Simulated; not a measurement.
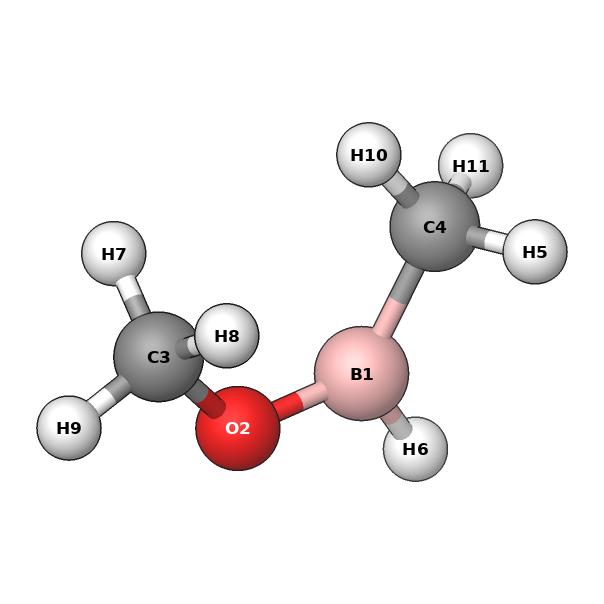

Computed geometry: PBE0-D4/def2-TZVP optimisation.

Give the bond lengths.

| bond | length (Å) |
| --- | --- |
| B1–O2 | 1.350 |
| B1–C4 | 1.566 |
| B1–H6 | 1.202 |
| O2–C3 | 1.414 |
| C3–H7 | 1.093 |
| C3–H8 | 1.093 |
| C3–H9 | 1.090 |
| C4–H5 | 1.098 |
| C4–H10 | 1.092 |
| C4–H11 | 1.094 |

Cost: the PBE0-D4/def2-TZVP run behind this (11 atoms in its input) needed 1.9 min on 4 threads of Arm Neoverse V1. The host was shared, so the time is rough. The program was a development build.
